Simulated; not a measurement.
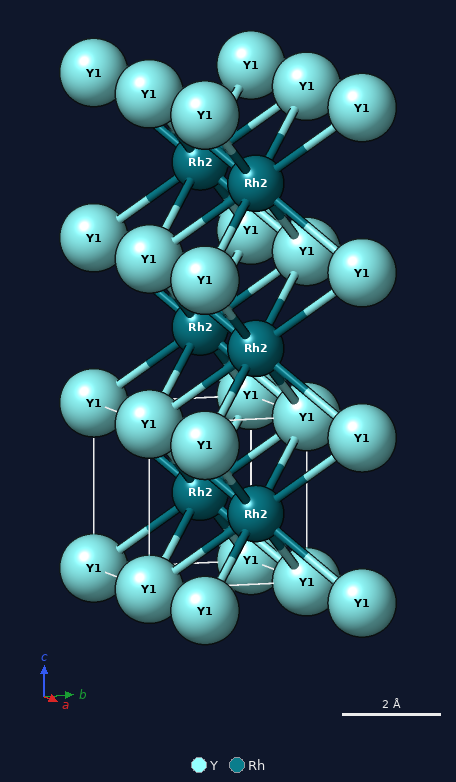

The input geometry (ball-and-stick view of the cell of the calculation, repeated 2 × 1 × 3, seen slightly off an axis; atoms are numbered from 1 in the order of the input). An atom can appear more than once, as a periodic image.

Run report: YRh, single-point calculation

YRh (Pm-3m, 2 atoms in the cell), computed with DFT, r2SCAN, plane waves, PAW, no spin polarisation.

The structure was built on a prototype by a generator; it need not be a known phase. Figures and captions count atoms from 1; the log counts them from 0 in places.

Output
```
Engine: dft, aarch64-unknown-linux-gnu
Pseudopotentials: kind: paw
Pseudopotential: Y, paw, valence charge 11, recommended cutoff 500 eV (meta_gga), Y.paw
Pseudopotential: Rh, paw, valence charge 17, recommended cutoff 500 eV (meta_gga), Rh.paw
Functional definition: r2SCAN
  parameter k0 = 0.174
  parameter k1 = 0.065
  parameter a1 = 4.9479
  exchange = r2scan_x(k0 = k0, k1 = k1, a1 = a1)
  correlation = r2scan_c
Crystal: 2 atoms, lattice volume = 39.547 Å³
Basis set: ecut = 500 eV, 1021 PW (Γ), exchange–correlation on 100×100×100 points (64 copies of the dense FFT grid, shifted against one another)
Bands: 18, of which v1, the nominal top of the filled ones, is band 14 counted from 1 (13 counted from 0)
Symmetry: 48 space group operations
Space group: Pm-3m (ITA 221), of the structure as read, at distance tolerance 3.4e-5 Å
k-points: 4 of 27
Non-local potential: Y, projectors of the file, l = 0: 3, l = 1: 2, l = 2: 2, l = 3: 1
Non-local potential: Rh, projectors of the file, l = 0: 3, l = 1: 2, l = 2: 2, l = 3: 1
PAW form: soft (Blöchl's): semilocal exchange-correlation on the pseudo side does not see the compensation charge
PAW frozen core: Y, regenerated for the run's functional (the file was generated under x = pbe(κ = 0.804, μ = 0.2195149727645171), c = pbe(β = 0.06672455060314922))
PAW frozen core: Rh, regenerated for the run's functional (the file was generated under x = pbe(κ = 0.804, μ = 0.2195149727645171), c = pbe(β = 0.06672455060314922))
PAW one-centre angular grid: Y, 590 points (default); XC on 160 Gauss nodes
PAW one-centre angular grid: Rh, 590 points (default); XC on 160 Gauss nodes
Initial density: superposition of atomic densities (neutral atoms: chi_scale 0, normalization atom), corrected by the library's trained network
Initial wavefunctions: pseudopotential atomic-orbital guess
Functional: x = r2scan, c = r2scan; τ floored in thin density (d = 2e-4 eV/Å³)
SCF iter   1: F=—  HF=-10277.215108 eV  |F-HF|=—  |Δ(HF+E_count)|=         —  Δρ=1.38e-2  dr2=1.56e-1  dr2_τ=1.57e-2  ethr=1.77e-3  ⟨swp⟩=4.8  Hψ=303  notcnv=0
preconditioner: auto → none  [insulator: Δε(μ)=2.522 eV  Ē_g=12.191 eV  σ=0.050 eV  W_gap=1.00  n_scr=6 (ndim 16)  ℏωp=25.1 eV  f_vac=0.000  D(μ)=0.00/eV (n_scr^D=0)  ε∞_Penn≈5.2]
SCF iter   2: F=—  HF=-10277.619645 eV  |F-HF|=—  |Δ(HF+E_count)|=   4.05e-1  Δρ=6.69e-2  dr2=2.87e0  dr2_τ=1.53e-1  ethr=5.57e-4  ⟨swp⟩=3.0  Hψ=176  notcnv=0  recentre
SCF iter   3: F=—  HF=-10277.256873 eV  |F-HF|=—  |Δ(HF+E_count)|=   3.63e-1  Δρ=8.95e-3  dr2=6.50e-2  dr2_τ=4.80e-4  ethr=5.57e-4  ⟨swp⟩=3.0  Hψ=150  notcnv=0
SCF iter   4: F=—  HF=-10277.248051 eV  |F-HF|=—  |Δ(HF+E_count)|=   8.82e-3  Δρ=1.83e-3  dr2=1.00e-3  dr2_τ=8.58e-5  ethr=2.32e-4  ⟨swp⟩=2.0  Hψ=120  notcnv=0
SCF iter   5: F=—  HF=-10277.248027 eV  |F-HF|=—  |Δ(HF+E_count)|=   2.44e-5  Δρ=3.12e-4  dr2=1.63e-5  dr2_τ=1.20e-6  ethr=3.58e-6  ⟨swp⟩=2.5  Hψ=106  notcnv=0
SCF iter   6: F=—  HF=-10277.248039 eV  |F-HF|=—  |Δ(HF+E_count)|=   1.17e-5  Δρ=1.30e-4  dr2=1.34e-5  dr2_τ=6.14e-7  ethr=5.82e-8  ⟨swp⟩=2.0  Hψ=96  notcnv=0
SCF iter   7: F=—  HF=-10277.248037 eV  |F-HF|=—  |Δ(HF+E_count)|=   1.50e-6  Δρ=4.38e-5  dr2=1.50e-6  dr2_τ=6.66e-9  ethr=4.79e-8  ⟨swp⟩=1.2  Hψ=73  notcnv=0
SCF iter   8: F=-10277.248037 eV  HF=-10277.248037 eV  |F-HF|=2.75e-8  |Δ(HF+E_count)|=   1.73e-7  Δρ=6.33e-6  dr2=3.37e-8  dr2_τ=1.73e-10  ethr=3.57e-10  ⟨swp⟩=6.5  Hψ=414  notcnv=0
SCF 1 converged in 8 iterations: F = -10277.248037 eV  dr2 = 3.37e-8
  greatest PAW one-centre occupation: 1.000 electrons in one spin orbital (limit 2), on the Rh atom at site 1 (counted from 0), in its partial waves of l = 0
```

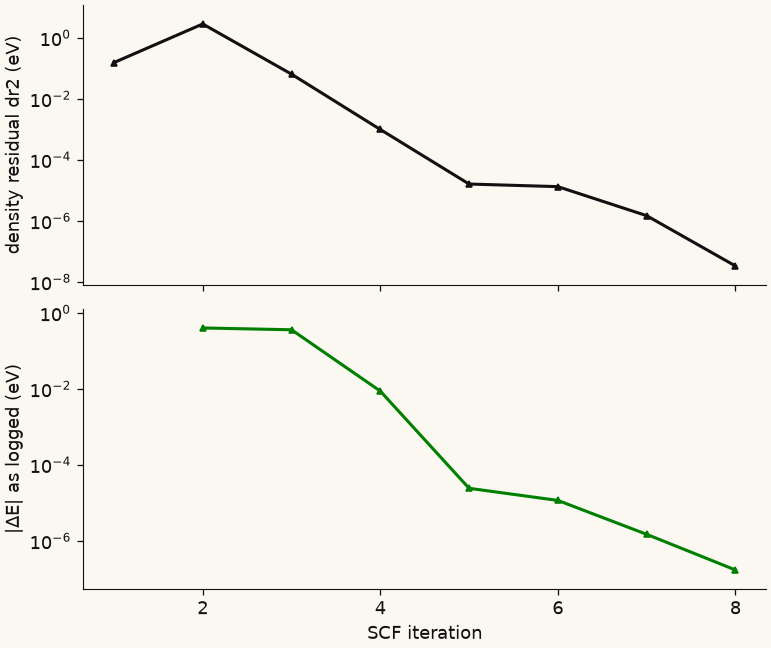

Convergence of the self-consistent field: density residual dr2 and size of the energy change against the SCF iteration. The residual comes down, with one marked jump up, by a factor of about 20, at step 2.

```
SCF converged after 8 iterations
Free energy (F): -10277.248037 eV
Harris-Foulkes:  -10277.248037 eV  (|F-HF|=2.75e-8)
Internal energy: -10277.248037 eV  (E = F + TS)
E sigma→0 (E₀):  -10277.248037 eV
Fermi energy:    15.578856 eV
--- Per-component energies (eV) ---
  E_band       = -263.648787
  E_kinetic    = 881.200849
  E_local      = -2558.760275  (includes V_loc(G=0)·N_el)
  E_nonlocal   = 407.378664
  E_hartree    = 919.052754
  E_xc         = -386.243137
  E_vxc        = -538.786887  (∫ρ·V_xc dr)
  E_paw        = -6447.219343  (= ΣΔE_a)
  E_vpaw       = -326.691614  (= ΣTr[D̂ρ^β])
  E_aug_tail   = 0.000590  (compensation charges beyond the density's cutoff)
  E_vtau       = 33.911995  (kinetic-family band-sum trace: ∫τ·v_τ [+ j·A + Jᵃ·Aᵃ] dr)
  E_ewald      = -3092.134226
  E_core_change = -0.523913  (= ΣΔE_core)
  E_smearing   = -0.000000  (= −TS)
  E_closure    = -0.000000  (closes the sum)
  Σ components = -10277.248037   (vs F -10277.248037, Δ=0.00e0)
--- Forces (eV/Å), atoms counted from 1 ---
  atom   1  Y     -0.00000000    -0.00000000     0.00000000
  atom   2  Rh     0.00000000    -0.00000000    -0.00000000
  max |Σ_I F_I| component: 1.37e-28 eV/Å
--- Stress (GPa, compression-positive) ---
       -0.268947      -0.000000       0.000000
       -0.000000      -0.268947       0.000000
        0.000000       0.000000      -0.268947
  P = ⅓ Tr σ = -0.2689 GPa (-2.689 kbar)
--- Band table (eV) ---
  k-point 0: bands = ["-64.5727", "-31.6804", "-31.6804", "-31.6804", "-28.1948", "-7.3343", "-7.3343", "-7.3343", "9.5293", "11.6135", "11.6135", "13.8797", "13.8797", "13.8797", "18.1145", "18.1145", "21.8129", "21.8129"]
  k-point 1: bands = ["-64.5715", "-31.7133", "-31.6780", "-31.6780", "-28.1507", "-7.7555", "-7.3113", "-7.3113", "11.4202", "12.3153", "12.6885", "13.7362", "13.7362", "14.1247", "16.7578", "17.3811", "18.7262", "18.7262"]
  k-point 2: bands = ["-64.5702", "-31.7075", "-31.7042", "-31.6757", "-28.1242", "-7.7000", "-7.6695", "-7.2718", "11.6492", "12.1846", "13.1213", "13.4666", "13.8152", "14.3991", "17.1553", "18.0204", "18.2682", "19.9133"]
  k-point 3: bands = ["-64.5690", "-31.7030", "-31.7013", "-31.7013", "-28.0957", "-7.6470", "-7.6449", "-7.6449", "12.5966", "13.0363", "13.0363", "13.6004", "13.6244", "13.6244", "16.8993", "16.8993", "20.3044", "20.3044"]
```

File v_z.tsv
```
# z_ang	v_es[eV]	v_tot[eV]
# format = dft-planar-average/11
# xc	r2scan
# density_cutoff_ev	2000
# datasets	Y=:simpson_from_first_knot:soft:shift=0	Rh=:simpson_from_first_knot:soft:shift=0
# lattice	3.406998273	0.000000000	0.000000000
# lattice	0.000000000	3.406998273	0.000000000
# lattice	0.000000000	0.000000000	3.406998273
# sites	2
# site	39	0.000000000	0.000000000	0.000000000
# site	45	1.703499136	1.703499136	1.703499136
0.000000	2.965939e0	-9.970655e0
0.136280	3.274152e0	-9.567749e0
0.272560	4.167894e0	-8.284172e0
0.408840	5.568059e0	-6.651698e0
0.545120	7.301712e0	-4.536558e0
0.681400	9.065942e0	-2.369976e0
0.817680	1.025147e1	-1.002631e0
0.953960	1.023269e1	-1.163418e0
1.090239	8.981129e0	-3.018918e0
1.226519	7.070283e0	-5.781968e0
1.362799	5.135826e0	-8.393797e0
1.499079	3.594224e0	-1.037981e1
1.635359	2.736612e0	-1.151643e1
1.771639	2.736612e0	-1.151643e1
1.907919	3.594224e0	-1.037981e1
2.044199	5.135826e0	-8.393797e0
2.180479	7.070283e0	-5.781968e0
2.316759	8.981129e0	-3.018918e0
2.453039	1.023269e1	-1.163418e0
2.589319	1.025147e1	-1.002631e0
2.725599	9.065942e0	-2.369976e0
2.861879	7.301712e0	-4.536558e0
2.998158	5.568059e0	-6.651698e0
3.134438	4.167894e0	-8.284172e0
3.270718	3.274152e0	-9.567749e0
```

The run was set up as follows.

Input file
```yaml
crystal:
  lattice:
    - [3.4069982729, 0.0, 0.0]
    - [0.0, 3.4069982729, 0.0]
    - [0.0, 0.0, 3.4069982729]
  atoms:
    - { symbol: "Y", position: [0.0, 0.0, 0.0] }
    - { symbol: Rh, position: [0.5, 0.5, 0.5] }
basis:
  ecutwfc: 500
  ecutrho_ratio: 4
kpoints:
  mp_grid: { grid: [3, 3, 3] }
hamiltonian:
  xc: r2scan
scf:
  occupations: { method: gaussian, width: 0.05 }
  mixing: { algorithm: msr1, beta: 0.9, ndim: 16 }
output:
  forces: true
  stress: true
  write_density: true
  write_potential: true
  elf: true
  volumetric_format: npy
```

Run as:
```bash
dft run input.yaml --threads 4 --pin off --max-ram 9216MiB --backend cpu --events-out ev --progress --plain --runs-dir out
```

Key numbers

- outcome: converged
- space group (tolerance 0.01 Å): Pm-3m (221)
- electrons treated: 28
- free energy: −10277.2480 eV
- Fermi energy: 15.579 eV
- gap on the k-point mesh: 2.36 eV
- pressure: −0.27 GPa
- largest force (length of the vector): under 0.001 eV/Å
- hardware: 4 threads of Arm Neoverse V1, 24 GiB of memory available, shared host
- wall time: 0.73 s (CPU time 2 s)
- peak memory: 0.36 GiB

Notes

Settings chosen away from the usual ones: scf.mixing.algorithm = "msr1", scf.mixing.beta = 0.9, scf.mixing.ndim = 16, kpoints.mp_grid.grid = [3, 3, 3]. These settings are looser than, or depart from, a standard set-up, so the numbers are not reference values for this system. So coarse a mesh can miss the band edges, so the true gap of this method can be much smaller, or zero.
